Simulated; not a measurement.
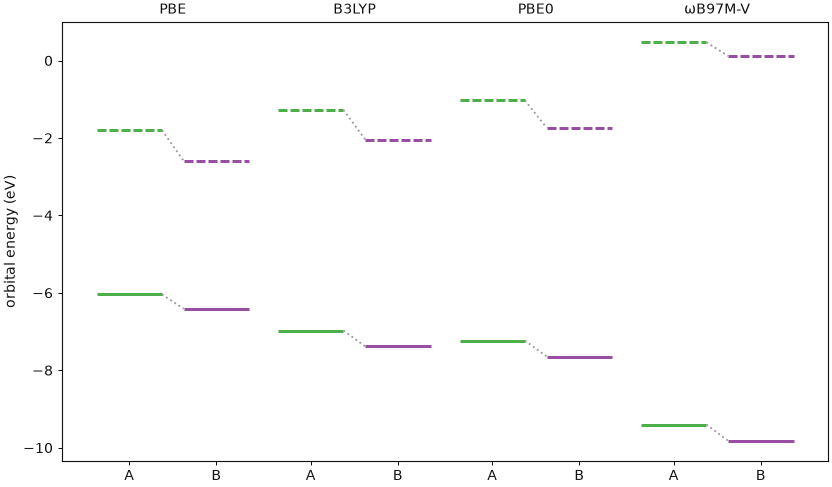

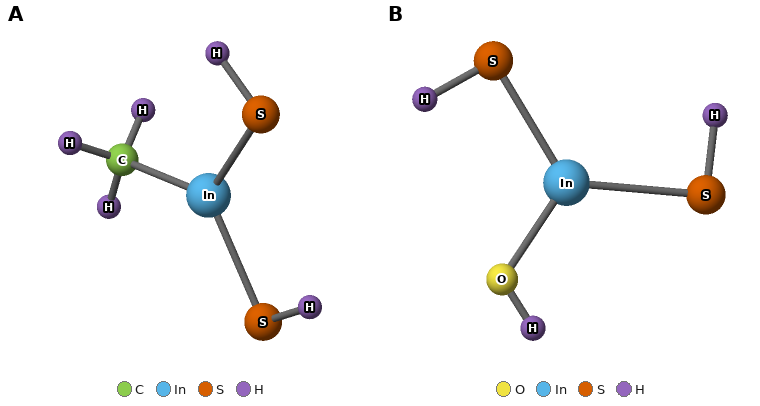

One change: A, CH₅InS₂ (SMILES [CH3][In]([SH])[SH]), becomes B, InH₃S₂O (SMILES [OH][In]([SH])[SH]). CH₃ on In is replaced by OH. HOMO (solid) and LUMO (dashed) computed in def2-TZVPP at PBE0-D4/def2-TZVP geometries, both minima by their frequencies, gas phase. Empty levels above zero depend strongly on the basis.

### What does the change do to HOMO and LUMO?

PBE: the HOMO falls by 0.37 eV, the LUMO falls by 0.80 eV, and the separation goes from 4.24 to 3.82 eV. B3LYP: the HOMO falls by 0.41 eV, the LUMO falls by 0.77 eV, and the separation goes from 5.70 to 5.34 eV. PBE0: the HOMO falls by 0.41 eV, the LUMO falls by 0.71 eV, and the separation goes from 6.20 to 5.91 eV. ωB97M-V: the HOMO falls by 0.42 eV, the LUMO falls by 0.35 eV, and the separation goes from 9.87 to 9.94 eV.

### Do the functionals agree on the effect?

They agree on the direction for both levels; the HOMO shift lies between −0.42 and −0.37 eV and the LUMO shift between −0.80 and −0.35 eV, while the separations themselves differ by up to 6.1 eV between functionals.

Known limits of this run: core potentials past krypton; spin-orbit coupling is left out, and with In it can shift these values.
